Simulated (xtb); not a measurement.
**C₆H₈O₂W: frequency calculation (part 1 of 2)**

The run: frequency calculation of C₆H₈O₂W, SMILES [CH3][W+]1234(=[O])(=[O])<-[cH]5[cH]->1[cH]->2[cH-]->3[cH]->45. Method and program: GFN2-xTB (xtb 6.7.1).

The geometry was optimised with GFN2-xTB.

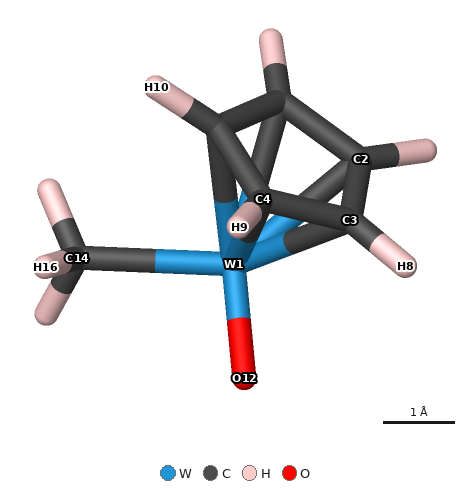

The structure (stick view, seen at a tilt; atoms are numbered from 1 in the order of the input). Sticks mark near contacts. Bond lengths as drawn: C–C 1.41 to 1.43 Å, C–H 1.08 to 1.10 Å, C–W 2.20 to 2.44 Å and O–W 1.69 Å.

The input (struc.tmol):
```
$coord
      0.666487506894      0.792570033929     -1.723354636614  w
      0.604126544782      2.904527950811      2.231237429868  c
      2.621371388297      1.112481769567      2.323229297615  c
      1.556642997899     -1.329667993070      2.266178465912  c
     -1.114201420341     -1.067600774107      2.076355476694  c
     -1.695670148888      1.550123442769      2.152057905246  c
      0.791681862651      4.924116054721      2.542947754125  h
      4.591335284175      1.553033621001      2.687927542406  h
      2.571236954211     -3.083806268254      2.565529981314  h
     -2.469078359914     -2.584937468614      2.347644559145  h
     -3.567821820555      2.361571840684      2.330277976060  h
      3.508389933935      0.108489176815     -3.000526037942  o
     -0.687860309364      3.290731278901     -3.171848608401  o
     -1.528618359471     -2.200264818686     -3.613250836591  c
     -3.578801129339     -2.079208963142     -3.263122380220  h
     -0.951080261263     -4.126670527390     -3.068386103077  h
     -1.318178458233     -2.125488355934     -5.682878888281  h
$end
```

File input.inp:
```
$hess
   sccacc=3
$end
```

Launch command:
```bash
xtb struc.tmol --input input.inp --gfn 2 --hess > xtb.out 2> xtb.err
```

The program's output:
```
* xtb version 6.7.1
   ID    Z sym.   atoms
    1   74 w      1
    2    6 c      2-6, 14
    3    1 h      7-11, 15-17
    4    8 o      12, 13

           -------------------------------------------------
          |                Calculation Setup                |
           -------------------------------------------------

          program call               : xtb struc.tmol --input input.inp --gfn 2 --hess
          coordinate file            : struc.tmol
          omp threads                :                     1

molecular fragmentation (1/2 indicates fragments):
11111111111112222
# atoms in fragment 1/2:    13     4
 fragment masses (1/2) :      280.93       15.03
CMA distance (Bohr)    :   4.778
constraining FC (au)   :  0.0500

           -------------------------------------------------
          |                 G F N 2 - x T B                 |
           -------------------------------------------------

      * Hamiltonian:
        H0-scaling (s, p, d)           1.850000    2.230000    2.230000
        zeta-weighting                 0.500000
      * Dispersion:
        s8                             2.700000
        a1                             0.520000
        a2                             5.000000
        s9                             5.000000
      * Repulsion:
        kExp                           1.500000    1.000000
        rExp                           1.000000
      * Coulomb:
        alpha                          2.000000
        third order                    shell-resolved
        anisotropic                    true
        a3                             3.000000
        a5                             4.000000
        cn-shift                       1.200000
        cn-exp                         4.000000
        max-rad                        5.000000

          ...................................................
          :                      SETUP                      :
          :.................................................:
          :  # basis functions                  50          :
          :  # atomic orbitals                  49          :
          :  # shells                           27          :
          :  # electrons                        50          :
          :  max. iterations                   250          :
          :  Hamiltonian                  GFN2-xTB          :
          :  restarted?                      false          :
          :  GBSA solvation                  false          :
          :  PC potential                    false          :
          :  electronic temp.          300.0000000     K    :
          :  accuracy                    1.0000000          :
          :  -> integral cutoff          0.2500000E+02      :
          :  -> integral neglect         0.1000000E-07      :
          :  -> SCF convergence          0.1000000E-05 Eh   :
          :  -> wf. convergence          0.1000000E-03 e    :
          :  Broyden damping             0.4000000          :
          :  net charge                          0          :
          :  unpaired electrons                  0          :
          ...................................................

 iter      E             dE          RMSdq      gap      omega  full diag
   1    -19.5423229 -0.195423E+02  0.153E+01    0.92       0.0  T
   2    -17.8901154  0.165221E+01  0.246E+01    3.00       1.0  T
   3    -23.8861124 -0.599600E+01  0.154E+01    2.84       1.0  T
   4    -26.2139848 -0.232787E+01  0.953E+00    3.10       1.0  T
   5    -27.3346968 -0.112071E+01  0.684E+00    3.65       1.0  T
   6    -27.8301439 -0.495447E+00  0.283E+00    3.52       1.0  T
   7    -27.3230731  0.507071E+00  0.576E+00    4.35       1.0  T
   8    -27.7454778 -0.422405E+00  0.268E+00    4.23       1.0  T
   9    -27.7288244  0.166534E-01  0.300E+00    4.32       1.0  T
  10    -27.8394754 -0.110651E+00  0.163E+00    4.00       1.0  T
  11    -27.8607359 -0.212605E-01  0.916E-01    3.88       1.0  T
  12    -27.8659713 -0.523539E-02  0.103E+00    3.84       1.0  T
  13    -27.8671620 -0.119078E-02  0.622E-01    3.70       1.0  T
  14    -27.8685758 -0.141372E-02  0.514E-01    3.72       1.0  T
  15    -27.8710889 -0.251315E-02  0.136E-01    3.79       1.0  T
  16    -27.8710740  0.149346E-04  0.798E-02    3.80       1.0  T
  17    -27.8711491 -0.751449E-04  0.205E-02    3.79       1.2  T
  18    -27.8711558 -0.665090E-05  0.158E-02    3.79       1.5  T
  19    -27.8711565 -0.728279E-06  0.484E-03    3.79       5.0  T
  20    -27.8711566 -0.923590E-07  0.276E-03    3.79       8.8  T
  21    -27.8711566 -0.110667E-07  0.892E-04    3.79      27.2  T
  22    -27.8711566 -0.430007E-08  0.299E-04    3.79      81.2  T

   *** convergence criteria satisfied after 22 iterations ***

         #    Occupation            Energy/Eh            Energy/eV
      -------------------------------------------------------------
         1        2.0000           -0.7659558             -20.8427
       ...           ...                  ...                  ...
        19        2.0000           -0.4210992             -11.4587
        20        2.0000           -0.4104257             -11.1683
        21        2.0000           -0.4006018             -10.9009
        22        2.0000           -0.3998268             -10.8798
        23        2.0000           -0.3893116             -10.5937
        24        2.0000           -0.3845808             -10.4650
        25        2.0000           -0.3747327             -10.1970 (HOMO)
        26                         -0.2355158              -6.4087 (LUMO)
        27                         -0.2343557              -6.3771
        28                         -0.2154836              -5.8636
        29                         -0.1757237              -4.7817
        30                         -0.1673569              -4.5540
       ...                                ...                  ...
        49                          1.4472475              39.3816
      -------------------------------------------------------------
                  HL-Gap            0.1392169 Eh            3.7883 eV
             Fermi-level           -0.3051243 Eh           -8.3029 eV

 SCC (total)                   0 d,  0 h,  0 min,  0.052 sec
 SCC setup                      ...        0 min,  0.000 sec (  0.427%)
 Dispersion                     ...        0 min,  0.000 sec (  0.429%)
 classical contributions        ...        0 min,  0.000 sec (  0.115%)
 integral evaluation            ...        0 min,  0.006 sec ( 11.534%)
 iterations                     ...        0 min,  0.032 sec ( 60.564%)
 molecular gradient             ...        0 min,  0.014 sec ( 26.338%)
 printout                       ...        0 min,  0.000 sec (  0.535%)

         :::::::::::::::::::::::::::::::::::::::::::::::::::::
         ::                     SUMMARY                     ::
         :::::::::::::::::::::::::::::::::::::::::::::::::::::
         :: total energy             -27.547023582375 Eh    ::
         :: gradient norm              0.000034593445 Eh/a0 ::
         :: HOMO-LUMO gap              3.788285481562 eV    ::
         ::.................................................::
         :: SCC energy               -27.871091931019 Eh    ::
         :: -> isotropic ES            0.022610140726 Eh    ::
         :: -> anisotropic ES         -0.000014538853 Eh    ::
         :: -> anisotropic XC          0.008723477483 Eh    ::
         :: -> dispersion             -0.014465801127 Eh    ::
         :: repulsion energy           0.324068348644 Eh    ::
         :: add. restraining           0.000000000000 Eh    ::
         :: total charge              -0.000000000000 e     ::
         :::::::::::::::::::::::::::::::::::::::::::::::::::::

           -------------------------------------------------
          |                Numerical Hessian                |
           -------------------------------------------------
step length          :   0.00500
SCC accuracy         :   3.00000
Hessian scale factor :   1.00000
frozen atoms in %    :   0.00000    0
RMS gradient         :   0.00003
estimated CPU  time      0.05 min

writing file <hessian>.

 projected vibrational frequencies (cm⁻¹)
eigval :       -0.00    -0.00    -0.00    -0.00     0.00     0.00
eigval :       20.66   137.25   143.30   147.45   193.65   205.26
eigval :      220.93   247.87   272.71   282.52   459.74   553.61
eigval :      558.02   614.19   638.69   738.40   748.03   760.56
eigval :      784.09   786.93   808.24   813.69   820.18   839.26
eigval :     1015.99  1025.58  1050.14  1054.31  1151.29  1196.00
eigval :     1304.98  1349.23  1352.31  1394.10  1409.71  1491.01
eigval :     1508.35  2877.02  2881.59  2912.63  3026.29  3029.37
eigval :     3038.84  3053.77  3054.75
           -------------------------------------------------
          |                Property Printout                |
           -------------------------------------------------

    * Orbital Energies and Occupations
```

Time and hardware: the xtb run behind this (17 atoms in its input) took 3 s of wall time on one thread of Intel Xeon at 2.5 GHz (Skylake/Cascade Lake). The host was shared, so the time is rough.
